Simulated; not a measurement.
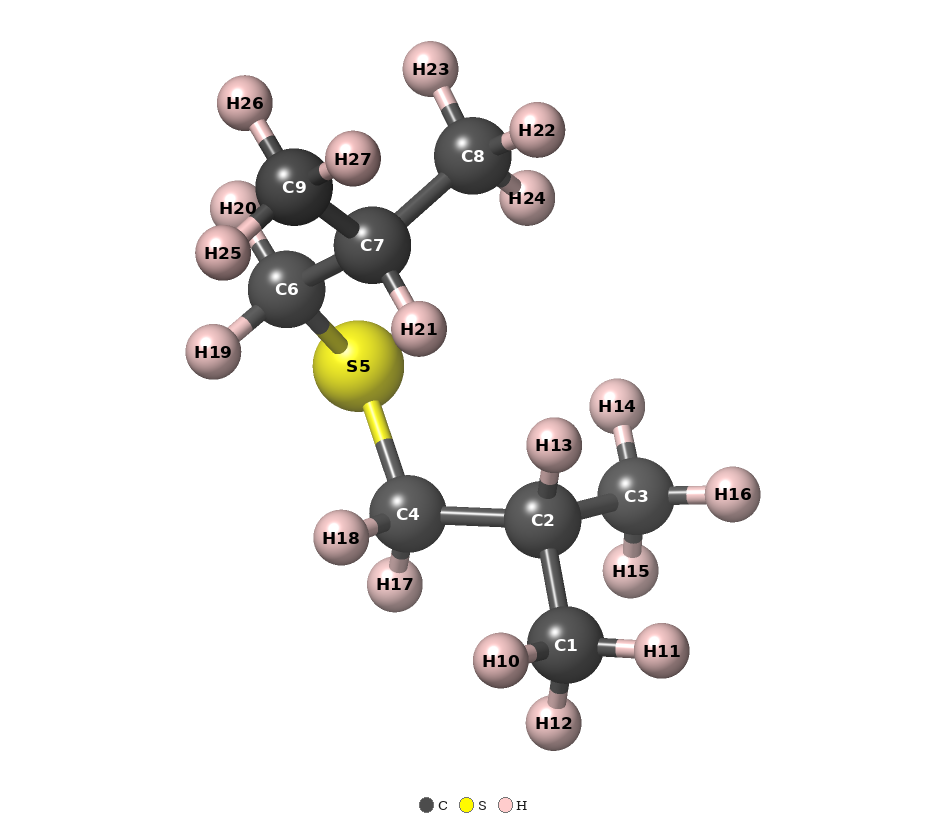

Computed geometry: PBE-D4/def2-SVP optimisation. No frequency run is at hand to confirm it as a minimum.

What are the angles C2–C1–H11, C2–C1–H12, C2–C4–S5, C2–C4–H17, C4–C2–H13, S5–C4–H18, S5–C6–C7, C6–C7–H21, C7–C6–H19, C7–C8–H22, C7–C9–H25, C8–C7–H21?

```csv
angle,degrees
C2–C1–H11,111.2
C2–C1–H12,110.9
C2–C4–S5,116.3
C2–C4–H17,109.4
C4–C2–H13,107.7
S5–C4–H18,107.7
S5–C6–C7,117.7
C6–C7–H21,107.4
C7–C6–H19,110.3
C7–C8–H22,111.3
C7–C9–H25,111.8
C8–C7–H21,108.3
```

Cost: the run behind this (27 atoms in its input) took 21 s of wall time on one NVIDIA H100 GPU, with 5 threads of AMD EPYC 7R13. The host and GPU were shared, so the time is rough. The program was a development build.
